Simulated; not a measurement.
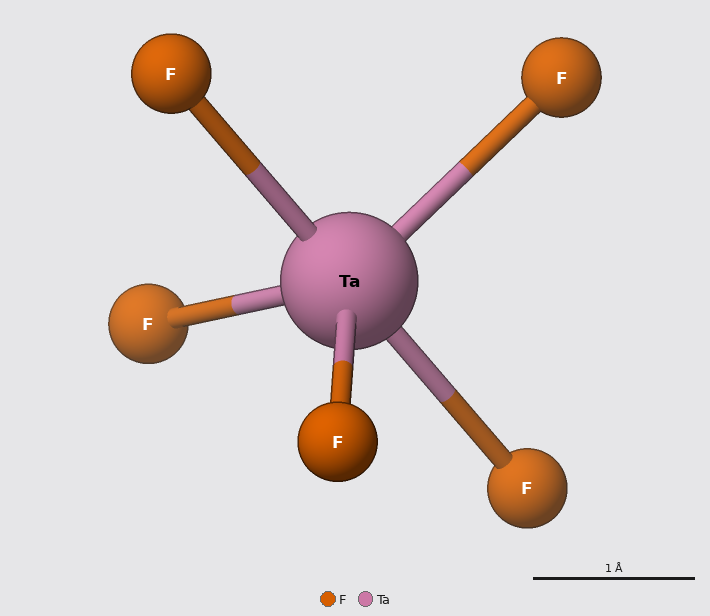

The picture shows the input geometry.

Input file:

```yaml
crystal:
  periodic: [false, false, false]
  atoms:
    - {symbol: F, position_ang: [-0.952121, -1.345289, 0.896124]}
    - {symbol: Ta, position_ang: [0.007044, -0.010688, -0.007706]}
    - {symbol: F, position_ang: [1.584619, -0.896188, 0.359753]}
    - {symbol: F, position_ang: [-0.924478, -0.388886, -1.555874]}
    - {symbol: F, position_ang: [0.966976, 1.323963, -0.910642]}
    - {symbol: F, position_ang: [-0.639939, 1.253088, 1.172145]}
basis:
  gaussian: {orbitals: def2-SVP}
hamiltonian: {xc: {name: r2SCAN}, dispersion: d4}
md: {timestep: 2 fs, n_steps: 30, ensemble: nvt_langevin, temperature: 300, initial_velocities: maxwell_boltzmann, friction: 0.01, seed: 364}
```

It was started with:

```sh
dft run in.yaml --threads 4 --pin off --events-out ev --progress --plain --max-ram 10444MiB
```

Output (its end):

```
mean field -15130.04742214 eV, -556.0189872491 hartree, gradient 1.6e-5 eV, S^2 0.000000; 1 other end points of the search recorded, 0 dependent functions left out
the calculation of the forces begins
reference -15130.04744593 eV, -556.0189881234 hartree; 29, 29 occupied and 73, 73 virtual orbitals, 1044 factors
md step    30: t =    60.00 fs  T =   177.3 K  F+E_penalty+E_count = -15130.07165456 eV  E_kin = 0.137518 eV  (29 SCF iters)
Total energy: -15130.07167835 eV, -556.0198786484 hartree
Atom 0 at    -1.054346    -1.257455     0.976695 Å, force     0.571178     0.358764    -0.305457 eV/Å
Atom 1 at     0.046450    -0.025144     0.008934 Å, force     0.225940    -2.044892     0.008173 eV/Å
Atom 2 at     1.695012    -0.812935     0.504227 Å, force    -1.044703     0.130104     0.047807 eV/Å
Atom 3 at    -0.811285    -0.541147    -1.572336 Å, force     0.033067     0.000308     0.377519 eV/Å
Atom 4 at     1.048185     1.122002    -1.041652 Å, force     0.496919     0.894362    -0.594662 eV/Å
Atom 5 at    -0.617509     1.377186     0.983603 Å, force    -0.282402     0.661355     0.466622 eV/Å
Dipole moment:    -0.000197     0.066868     0.057866 e Å
```

The calculation finished and met its thresholds.

A run of the calculation behind this (6 atoms in its input) took 40 s of wall time on 4 threads of Intel Xeon Platinum 8488C. The host was shared with other jobs. The program was a development build.
